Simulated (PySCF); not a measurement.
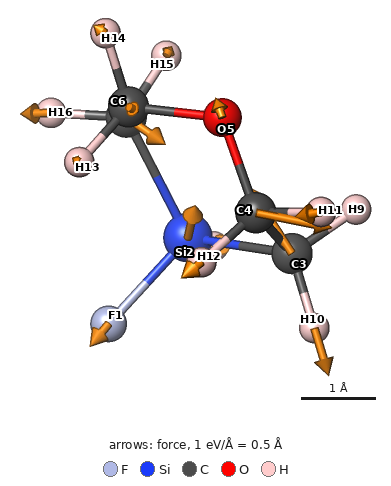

Starting geometry of C4H9FOSi with the computed forces as orange arrows. The picture is a ball-and-stick view, seen from a free direction.

The start comes from GFN2-xTB. Its atoms were then displaced at random by about 0.01 Å.

All numbers below come from PBE0-D3(BJ)/def2-SVP geometry optimisation, gas phase (PySCF). 

Q: What follows when this structure is relaxed?

A: It isn't relaxed: the largest force vector, on a C atom, is 2.18 eV/Å. The final displacements follow the starting forces only in part (cosine between the two patterns 0.46). After 7 geometry steps the energy has fallen by 4.23 kcal/mol. The largest move after the best rigid fit is that of an H atom, 0.069 Å. Largest moves by element: H 0.069 Å, F 0.060 Å, Si 0.041 Å, C 0.040 Å, O 0.013 Å. Among the contacts that change: H–Si 1.442 → 1.490 Å, C–H 1.064 → 1.103 Å, C–Si 1.907 → 1.870 Å, C–O 1.376 → 1.404 Å. Bond angles that change, for instance: C–C–H 107.2° → 110.5°, H–C–H 110.0° → 107.1°, F–Si–H 103.9° → 106.7°. The run took 2.1 min on 1 thread of Arm Neoverse N1, with other jobs on the host.
